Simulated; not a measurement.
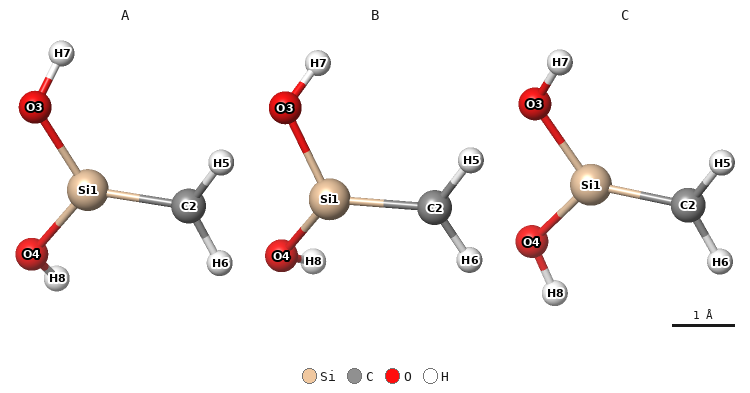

3 geometries from one relaxation of CH4O2Si, in shuffled order. The picture is a ball-and-stick view, seen from a free direction.

It is one of the separated products of a reaction.

Computed with an electronic-structure code, RKS PBE0-D4/def2-TZVP. Set-up: force threshold 0.005 eV/Å; at most 200 steps.

Q: Order the frames from highest to lowest energy.

A: B, A, C. They are steps 0, 2, 9, at +12.6 kcal/mol, +4.75 kcal/mol relative to the last. The energy falls by 12.6 kcal/mol in 8 accepted moves (9 points after the start). Largest force component: 1.3 eV/Å at the start, 0.0046 eV/Å at the end. The line search rejected the trial step at point 4 of the run, counted from 0. The atom that moves furthest after the best rigid fit is H8 (0.61 Å). By element the largest moves are H 0.61 Å, Si 0.51 Å, O 0.32 Å, C 0.10 Å. Near-neighbour distances that change, for instance: Si1–O3 1.659 → 1.622 Å, Si1–C2 1.709 → 1.686 Å. Among the angles between lasting bonds that change: C2–Si1–O3 118.9° → 128.0°, O3–Si1–O4 112.5° → 104.1°, C2–Si1–O4 119.7° → 128.0°. The run took roughly 40 core-seconds on a shared host.

Hardware: 2 threads of AMD EPYC 7R13. The machine was shared, and the program was a development build.
